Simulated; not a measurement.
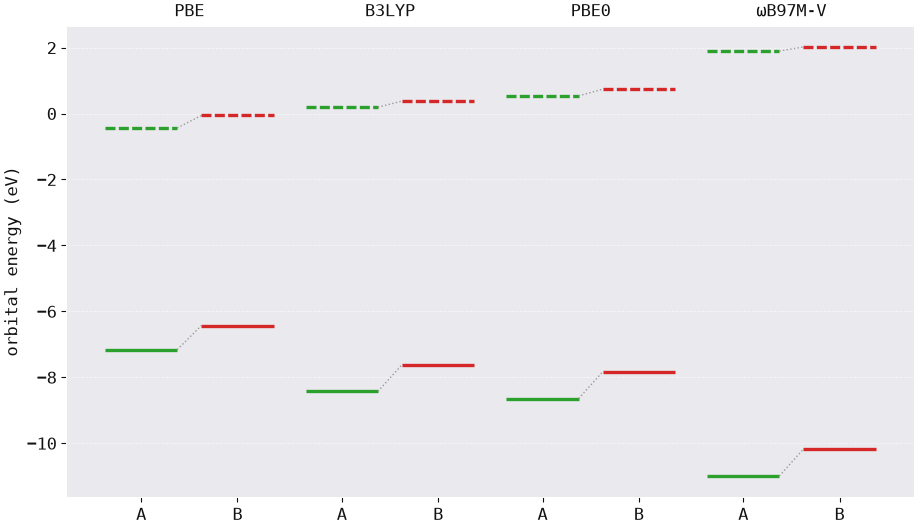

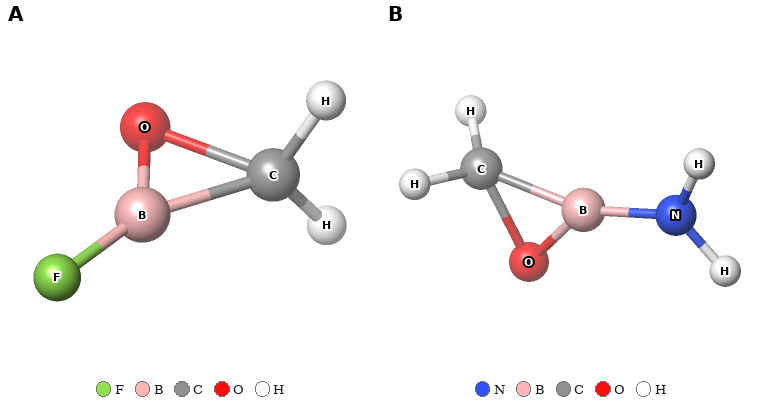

One change: A, CH₂BFO (SMILES FB1CO1), becomes B, CH₄BNO (SMILES NB1CO1). F on B is replaced by NH₂. HOMO (solid) and LUMO (dashed) computed in def2-TZVPP at PBE0-D4/def2-TZVP geometries, both minima by their frequencies, gas phase. Empty levels above zero depend strongly on the basis.

**What does the change do to HOMO and LUMO?**

PBE: the HOMO rises by 0.73 eV, the LUMO rises by 0.38 eV, and the separation goes from 6.72 to 6.37 eV. B3LYP: the HOMO rises by 0.81 eV, the LUMO rises by 0.18 eV, and the separation goes from 8.62 to 7.99 eV. PBE0: the HOMO rises by 0.81 eV, the LUMO rises by 0.21 eV, and the separation goes from 9.18 to 8.57 eV. ωB97M-V: the HOMO rises by 0.82 eV, the LUMO rises by 0.12 eV, and the separation goes from 12.89 to 12.20 eV.

**Do the functionals agree on the effect?**

They agree on the direction for both levels; the HOMO shift lies between 0.73 and 0.82 eV and the LUMO shift between 0.12 and 0.38 eV, while the separations themselves differ by up to 6.2 eV between functionals.
